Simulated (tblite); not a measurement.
**C5H8F3NSi: geometry relaxation (part 1 of 4)**

System: C5H8F3NSi, SMILES C=N[SiH2][C@@H]1C[C@H]1C(F)(F)F.
Method: GFN2-xTB geometry optimisation, gas phase (tblite 0.8.0).

It belongs to a series of runs on one base structure; here: constitutional isomer.

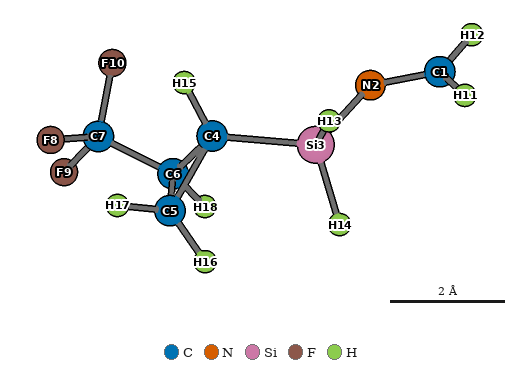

Fig. 1: The starting structure (ball-and-stick view, seen at a tilt; atoms are numbered from 1 in the order of the input). Bond lengths as drawn: C–C 1.49 to 1.53 Å, C–F 1.37 to 1.39 Å, C–H 1.08 to 1.12 Å, C–N 1.30 Å, C–Si 1.85 Å, H–Si 1.47 to 1.49 Å and N–Si 1.76 Å.

Input:
```
{"job": {"kind": "relax", "xc": "GFN2-xTB", "basis": "xTB"}, "charge": 0, "multiplicity": 1}
C      3.691600     0.408400    -0.307100
N      2.413300     0.581000    -0.450800
Si     1.350600    -0.565400     0.356700
C     -0.386200     0.052800     0.553200
C     -1.419400    -1.072100     0.488800
C     -1.376900     0.027300    -0.564700
C     -2.504500     1.029700    -0.398400
F     -3.175300     0.723800     0.780700
F     -3.395000     0.994200    -1.460200
F     -1.971200     2.293100    -0.364700
H      4.119900    -0.395600     0.270400
H      4.316700     1.130900    -0.809600
H      1.875000    -0.767900     1.737300
H      1.360200    -1.887700    -0.280900
H     -0.556200     0.866600     1.304500
H     -1.052100    -2.064300     0.185900
H     -2.200400    -1.025400     1.263200
H     -1.098800    -0.323000    -1.565300
```

The first line tells a small driver script what to run in tblite; the rest is the geometry in Å.

Command:
```bash
OMP_NUM_THREADS=1 python <driver script> task.json out
```

What the program printed:
```
step      E/eV     max force
  0    -913.74330    3.063
  1    -913.98688    2.762
  2    -914.15141    0.889
  3    -914.19816    0.557
  4    -914.21784    0.396
  5    -914.23898    0.402
  6    -914.25684    0.314
  7    -914.27275    0.289
  8    -914.28651    0.263
  9    -914.29848    0.247
 10    -914.30794    0.216
 11    -914.31580    0.213
 12    -914.32414    0.271
 13    -914.33419    0.282
 14    -914.34406    0.305
 15    -914.35144    0.278
 16    -914.35720    0.242
 17    -914.36337    0.218
 18    -914.37021    0.229
 19    -914.37654    0.198
 20    -914.38168    0.152
 21    -914.38641    0.156
 22    -914.39165    0.178
 23    -914.39743    0.213
 24    -914.40314    0.224
 25    -914.40883    0.215
 26    -914.41553    0.225
 27    -914.42415    0.314
 28    -914.43380    0.357
 29    -914.44266    0.271
 30    -914.45018    0.233
 31    -914.45654    0.255
 32    -914.46184    0.233
 33    -914.46807    0.212
 34    -914.47466    0.236
 35    -914.47913    0.212
 36    -914.48443    0.170
 37    -914.48870    0.148
 38    -914.49188    0.147
 39    -914.49476    0.148
 40    -914.49822    0.138
 41    -914.50229    0.191
 42    -914.50666    0.225
 43    -914.51100    0.191
 44    -914.51490    0.275
 45    -914.51835    0.148
 46    -914.52087    0.113
 47    -914.52333    0.111
 48    -914.52646    0.136
 49    -914.53022    0.130
 50    -914.53392    0.138
 51    -914.53712    0.141
 52    -914.53911    0.233
 53    -914.54157    0.126
 54    -914.54328    0.100
 55    -914.54614    0.090
 56    -914.54772    0.105
 57    -914.55117    0.140
 58    -914.55359    0.118
 59    -914.55573    0.112
 60    -914.55711    0.093
 61    -914.55836    0.078
 62    -914.55933    0.079
 63    -914.55999    0.067
 64    -914.56051    0.051
 65    -914.56102    0.052
 66    -914.56150    0.051
 67    -914.56198    0.055
 68    -914.56245    0.053
 69    -914.56292    0.042
 70    -914.56330    0.040
 71    -914.56356    0.038
 72    -914.56378    0.040
 73    -914.56404    0.042
 74    -914.56434    0.048
 75    -914.56459    0.039
 76    -914.56474    0.026
 77    -914.56484    0.025
 78    -914.56495    0.031
 79    -914.56508    0.036
 80    -914.56520    0.037
 81    -914.56529    0.035
 82    -914.56538    0.028
 83    -914.56548    0.024
 84    -914.56560    0.026
 85    -914.56569    0.022
 86    -914.56576    0.021
 87    -914.56581    0.016
 88    -914.56586    0.014
 89    -914.56592    0.013
 90    -914.56596    0.016
 91    -914.56601    0.018
 92    -914.56606    0.022
 93    -914.56611    0.019
 94    -914.56617    0.018
 95    -914.56623    0.016
 96    -914.56628    0.018
 97    -914.56636    0.026
 98    -914.56645    0.028
 99    -914.56653    0.019
100    -914.56658    0.013
101    -914.56660    0.011
102    -914.56663    0.011
103    -914.56664    0.008
```

Trajectory as extended XYZ (Å, eV, eV/Å), 45 of the 104 frames kept, from step=0 to step=103:
```
18
Properties=species:S:1:pos:R:3:forces:R:3 step=0 energy=-913.74330
C     3.6916    0.4084   -0.3071   -2.8600   0.8610  -0.6800
N     2.4133    0.5810   -0.4508    2.2800  -1.0320   0.6370
Si    1.3506   -0.5654    0.3567    0.8540   0.1330   0.3280
C    -0.3862    0.0528    0.5532   -0.5430   0.1730   0.4960
C    -1.4194   -1.0721    0.4888    0.5000   0.5820   0.3410
C    -1.3769    0.0273   -0.5647   -0.5980  -1.0760   0.3030
C    -2.5045    1.0297   -0.3984    0.2930  -0.4150  -0.5770
F    -3.1753    0.7238    0.7807    0.1920   1.5640  -1.6950
F    -3.3950    0.9942   -1.4602    0.7650   0.2140   1.5430
F    -1.9712    2.2931   -0.3647   -1.1750  -0.8990   0.3000
H     4.1199   -0.3956    0.2704    0.2560  -0.0310   0.0490
H     4.3167    1.1309   -0.8096    0.2690  -0.0720   0.0530
H     1.8750   -0.7679    1.7373   -0.1840  -0.0260  -0.2480
H     1.3602   -1.8877   -0.2809    0.0020   0.1260  -0.1440
H    -0.5562    0.8666    1.3045    0.0920  -0.9200  -0.6810
H    -1.0521   -2.0643    0.1859   -0.4330   0.6450   0.3300
H    -2.2004   -1.0254    1.2632    0.5090  -0.5100  -0.7040
H    -1.0988   -0.3230   -1.5653   -0.2210   0.6810   0.3510
18
Properties=species:S:1:pos:R:3:forces:R:3 step=2 energy=-914.15141
C     3.6644    0.4243   -0.3196    0.2520  -0.2380   0.1470
N     2.4271    0.5552   -0.4366   -0.1260  -0.0560  -0.0520
Si    1.3724   -0.5610    0.3668   -0.3120  -0.1950   0.2350
C    -0.3954    0.0538    0.5639    0.5330  -0.4480  -0.3710
C    -1.4041   -1.0578    0.5007    0.1820  -0.1800   0.2900
C    -1.3951   -0.0034   -0.5557   -0.0650  -0.1230   0.0830
C    -2.4932    1.0148   -0.4147    0.4360  -0.3630   0.0190
F    -3.1714    0.7739    0.7295   -0.2800   0.7820  -0.3180
F    -3.3742    1.0005   -1.4160   -0.2000   0.0000  -0.0650
F    -2.0068    2.2675   -0.3552   -0.2630   0.0450   0.1300
H     4.1262   -0.3907    0.2679    0.0910   0.3900  -0.2390
H     4.3230    1.1272   -0.8071    0.1310   0.0680  -0.0660
H     1.8697   -0.7689    1.7307   -0.0300  -0.0740   0.1000
H     1.3605   -1.8826   -0.2857    0.0190   0.2060  -0.0890
H    -0.5547    0.8406    1.2860   -0.1170  -0.0540   0.0620
H    -1.0654   -2.0439    0.1970   -0.1120   0.1950   0.2130
H    -2.1862   -1.0418    1.2423   -0.0640  -0.2930  -0.0960
H    -1.1055   -0.3014   -1.5552   -0.0750   0.3390   0.0180
18
Properties=species:S:1:pos:R:3:forces:R:3 step=5 energy=-914.23898
C     3.6692    0.4247   -0.3224   -0.0740   0.1130  -0.0990
N     2.4260    0.5402   -0.4341    0.1000  -0.0880   0.0330
Si    1.3720   -0.5758    0.3819    0.2460  -0.0110   0.0330
C    -0.3755    0.0359    0.5526   -0.1510   0.0130   0.1430
C    -1.3901   -1.0639    0.5228   -0.0980  -0.0590  -0.0420
C    -1.3949   -0.0210   -0.5464   -0.0830   0.1540   0.0480
C    -2.4785    1.0036   -0.4188   -0.3100   0.2550   0.0210
F    -3.1970    0.8407    0.7054   -0.1490   0.0760   0.1030
F    -3.3789    0.9961   -1.4174    0.1610  -0.1280  -0.1290
F    -2.0256    2.2683   -0.3480    0.1520   0.0700  -0.1560
H     4.1430   -0.3672    0.2556    0.2170   0.0140   0.0380
H     4.3309    1.1292   -0.8108   -0.0240   0.0620  -0.0820
H     1.8660   -0.7774    1.7429   -0.0160  -0.1010   0.1630
H     1.3622   -1.8676   -0.2970    0.0190  -0.0580  -0.1550
H    -0.5592    0.8204    1.2782    0.0440  -0.0620  -0.0040
H    -1.0717   -2.0403    0.2140    0.0800  -0.2480   0.0660
H    -2.1935   -1.0685    1.2371   -0.0870  -0.0670   0.0900
H    -1.1130   -0.2710   -1.5565   -0.0280   0.0650  -0.0720
18
Properties=species:S:1:pos:R:3:forces:R:3 step=7 energy=-914.27275
C     3.6737    0.4311   -0.3301    0.1510   0.0150  -0.0040
N     2.4303    0.5267   -0.4320    0.0150  -0.0390   0.0430
Si    1.3855   -0.5890    0.3941    0.0530   0.0490   0.0460
C    -0.3712    0.0237    0.5540   -0.1880  -0.0770   0.1520
C    -1.3906   -1.0749    0.5330   -0.1840  -0.0100  -0.2220
C    -1.3976   -0.0193   -0.5379   -0.2560   0.0900   0.0720
C    -2.4914    1.0166   -0.4172   -0.0690   0.0640   0.0260
F    -3.2284    0.8880    0.7035    0.0220  -0.0810  -0.0720
F    -3.3737    0.9824   -1.4357    0.2400  -0.0140   0.0570
F    -2.0225    2.2785   -0.3569    0.0570  -0.0340  -0.2400
H     4.1713   -0.3490    0.2496    0.1390   0.0360   0.0270
H     4.3331    1.1361   -0.8206   -0.0820   0.1050  -0.1330
H     1.8629   -0.7916    1.7655   -0.0240  -0.0990   0.0500
H     1.3651   -1.8615   -0.3166    0.0370  -0.1040  -0.1200
H    -0.5591    0.8046    1.2754    0.0720   0.0620   0.1400
H    -1.0685   -2.0591    0.2301    0.0010  -0.0220   0.0470
H    -2.2069   -1.0906    1.2431    0.1060   0.0350  -0.0350
H    -1.1207   -0.2464   -1.5622   -0.0910   0.0250   0.1690
18
Properties=species:S:1:pos:R:3:forces:R:3 step=9 energy=-914.29848
C     3.6852    0.4373   -0.3364    0.1350  -0.0300   0.0470
N     2.4392    0.5135   -0.4270    0.0470  -0.0330   0.0870
Si    1.3962   -0.5988    0.4065   -0.2110  -0.0340  -0.0230
C    -0.3785    0.0088    0.5645   -0.0300  -0.0510   0.0370
C    -1.4037   -1.0858    0.5275   -0.0720   0.0090  -0.0590
C    -1.4137   -0.0128   -0.5262   -0.0150  -0.0730   0.1090
C    -2.5039    1.0306   -0.4137    0.2120  -0.1260  -0.0120
F    -3.2538    0.9214    0.6987    0.0700  -0.0470  -0.1140
F    -3.3563    0.9705   -1.4501    0.0170   0.0790   0.0120
F    -2.0156    2.2862   -0.3807   -0.0400  -0.0310  -0.1550
H     4.2044   -0.3307    0.2462    0.0810   0.0920  -0.0110
H     4.3290    1.1493   -0.8385   -0.0950   0.0860  -0.1340
H     1.8587   -0.8105    1.7875   -0.0370  -0.0860  -0.0730
H     1.3703   -1.8620   -0.3400    0.0450   0.0330   0.0090
H    -0.5544    0.7954    1.2836    0.0340   0.0070   0.1780
H    -1.0663   -2.0755    0.2455   -0.0930   0.1390  -0.0560
H    -2.2119   -1.1062    1.2464    0.0550   0.0580  -0.0410
H    -1.1338   -0.2243   -1.5547   -0.1040   0.0070   0.2000
18
Properties=species:S:1:pos:R:3:forces:R:3 step=12 energy=-914.32414
C     3.7046    0.4437   -0.3392   -0.1080   0.0490  -0.0080
N     2.4546    0.4941   -0.4081    0.0170  -0.0490   0.0970
Si    1.3875   -0.6098    0.4131    0.0400  -0.0140  -0.0350
C    -0.3894   -0.0050    0.5839    0.0840   0.0710   0.0470
C    -1.4219   -1.0938    0.5231    0.1050   0.0420   0.2460
C    -1.4265   -0.0125   -0.5042    0.1600   0.0370  -0.0150
C    -2.4982    1.0339   -0.4151   -0.0610   0.0470  -0.0890
F    -3.2662    0.9445    0.6822    0.0580   0.0160   0.0200
F    -3.3375    0.9678   -1.4627   -0.0870  -0.0210  -0.0750
F    -2.0112    2.2888   -0.4213    0.0480   0.0130   0.0170
H     4.2483   -0.3040    0.2437    0.1140   0.0770   0.0000
H     4.3116    1.1706   -0.8716   -0.0880  -0.0190  -0.0460
H     1.8486   -0.8397    1.7955   -0.0680  -0.0800  -0.1190
H     1.3802   -1.8587   -0.3599   -0.0040   0.0470   0.0320
H    -0.5461    0.7830    1.3124   -0.0340  -0.1210   0.0880
H    -1.0764   -2.0772    0.2481   -0.0870  -0.0090  -0.1550
H    -2.2151   -1.1125    1.2481   -0.1690   0.0240   0.1060
H    -1.1558   -0.2069   -1.5289    0.0790  -0.1100  -0.1120
18
Properties=species:S:1:pos:R:3:forces:R:3 step=14 energy=-914.34406
C     3.7171    0.4521   -0.3405   -0.1100   0.0630  -0.0240
N     2.4662    0.4733   -0.3821   -0.0330   0.0350  -0.0080
Si    1.3794   -0.6212    0.4155    0.2380   0.0220   0.0320
C    -0.3898   -0.0120    0.6038    0.0030   0.0470   0.0580
C    -1.4279   -1.0960    0.5416    0.0240   0.0620   0.0750
C    -1.4229   -0.0112   -0.4850   -0.0180   0.1050  -0.1020
C    -2.4932    1.0373   -0.4250   -0.1570   0.1270  -0.0650
F    -3.2698    0.9665    0.6668    0.0460   0.0410   0.0450
F    -3.3302    0.9651   -1.4793    0.0110  -0.1090   0.0080
F    -2.0049    2.2914   -0.4555    0.0740   0.0200   0.0730
H     4.2968   -0.2712    0.2405    0.0670   0.0900  -0.0140
H     4.2870    1.1878   -0.9057   -0.0790  -0.0700   0.0220
H     1.8330   -0.8735    1.7898   -0.0400  -0.1060   0.0090
H     1.3887   -1.8507   -0.3735   -0.0540  -0.0660  -0.0540
H    -0.5423    0.7613    1.3483   -0.0420  -0.0700   0.0400
H    -1.0958   -2.0753    0.2352   -0.0820  -0.0240  -0.0460
H    -2.2322   -1.1149    1.2580   -0.0610   0.0180   0.0680
H    -1.1680   -0.2026   -1.5139    0.2120  -0.1850  -0.1180
18
Properties=species:S:1:pos:R:3:forces:R:3 step=16 energy=-914.35720
C     3.7213    0.4606   -0.3419    0.0120   0.0250  -0.0010
N     2.4718    0.4622   -0.3655   -0.0600   0.0860  -0.0710
Si    1.3843   -0.6294    0.4193    0.0340  -0.0300   0.0450
C    -0.3886   -0.0157    0.6185   -0.0150  -0.0250  -0.0290
C    -1.4313   -1.0939    0.5571   -0.1010   0.0370  -0.1520
C    -1.4200   -0.0054   -0.4767   -0.0480   0.0040  -0.0530
C    -2.4954    1.0453   -0.4349    0.0550   0.0030   0.0120
F    -3.2705    0.9854    0.6591    0.0260   0.0610  -0.0030
F    -3.3265    0.9569   -1.4917    0.0280  -0.0610   0.0590
F    -1.9966    2.2956   -0.4746   -0.0050   0.0230   0.0410
H     4.3338   -0.2412    0.2365   -0.0310   0.1000  -0.0240
H     4.2653    1.1961   -0.9286   -0.0200  -0.0060  -0.0050
H     1.8202   -0.9044    1.7879    0.0140  -0.1270   0.1230
H     1.3912   -1.8483   -0.3862   -0.0630  -0.0590  -0.0630
H    -0.5427    0.7427    1.3765   -0.0270  -0.0020   0.0060
H    -1.1149   -2.0739    0.2244   -0.0870   0.0630   0.0690
H    -2.2470   -1.1155    1.2686    0.1050   0.0400  -0.0370
H    -1.1633   -0.2107   -1.5087    0.1850  -0.1330   0.0830
18
Properties=species:S:1:pos:R:3:forces:R:3 step=19 energy=-914.37654
C     3.7230    0.4793   -0.3461   -0.0450   0.0470  -0.0370
N     2.4731    0.4565   -0.3499   -0.0200  -0.0640   0.0220
Si    1.3934   -0.6471    0.4311   -0.1810  -0.0720   0.0340
C    -0.3893   -0.0244    0.6354    0.0370  -0.0700  -0.0450
C    -1.4497   -1.0848    0.5583   -0.0120  -0.0520  -0.0460
C    -1.4170    0.0029   -0.4707    0.1330  -0.0420   0.0490
C    -2.4890    1.0572   -0.4473    0.1610  -0.0690   0.0450
F    -3.2654    1.0204    0.6478    0.0390   0.0060  -0.0120
F    -3.3173    0.9375   -1.5008    0.0060   0.0580   0.0190
F    -1.9860    2.3051   -0.4973   -0.0490   0.0220  -0.0630
H     4.3803   -0.1838    0.2289   -0.1460   0.0420   0.0240
H     4.2320    1.2096   -0.9642    0.0480   0.0990  -0.0620
H     1.8039   -0.9697    1.8018    0.0260  -0.0880   0.0220
H     1.3843   -1.8513   -0.4122   -0.0450   0.0820   0.0280
H    -0.5472    0.7140    1.4154    0.0040   0.0070  -0.1090
H    -1.1557   -2.0653    0.2175   -0.0110  -0.0560   0.0400
H    -2.2544   -1.1074    1.2794    0.0220   0.0960  -0.0310
H    -1.1277   -0.2424   -1.4880    0.0340   0.0530   0.1230
18
Properties=species:S:1:pos:R:3:forces:R:3 step=21 energy=-914.38641
C     3.7197    0.4928   -0.3511   -0.1270   0.0570  -0.0470
N     2.4693    0.4501   -0.3415   -0.0110  -0.1080   0.0410
Si    1.3882   -0.6593    0.4394    0.0460  -0.0120   0.0390
C    -0.3880   -0.0324    0.6416    0.0220  -0.0460   0.0600
C    -1.4597   -1.0826    0.5545    0.0860  -0.0670   0.1070
C    -1.4073    0.0045   -0.4663    0.0690   0.0220   0.0300
C    -2.4753    1.0588   -0.4511   -0.0250   0.0480  -0.0120
F    -3.2565    1.0356    0.6412    0.0730  -0.0560   0.0460
F    -3.3108    0.9318   -1.5003    0.0560   0.0230  -0.0100
F    -1.9844    2.3102   -0.5112    0.0400   0.0180  -0.0810
H     4.3895   -0.1529    0.2274   -0.1230   0.0250   0.0390
H     4.2184    1.2219   -0.9844   -0.0350   0.0430  -0.0080
H     1.7979   -1.0087    1.8095   -0.0020  -0.0520  -0.0670
H     1.3761   -1.8484   -0.4225   -0.0420   0.0590   0.0140
H    -0.5495    0.7009    1.4253    0.0200   0.0220  -0.0950
H    -1.1778   -2.0642    0.2167    0.0270  -0.1540   0.0020
H    -2.2548   -1.0943    1.2815   -0.0910   0.0840   0.0150
H    -1.1038   -0.2576   -1.4696    0.0170   0.0940  -0.0730
```

The GFN2-xTB geometry optimisation behind this (18 atoms in its input) needed 3 s of wall time on one thread of Intel Xeon at 2.5 GHz, with a peak memory of 0.18 GiB. The host was shared with other jobs.
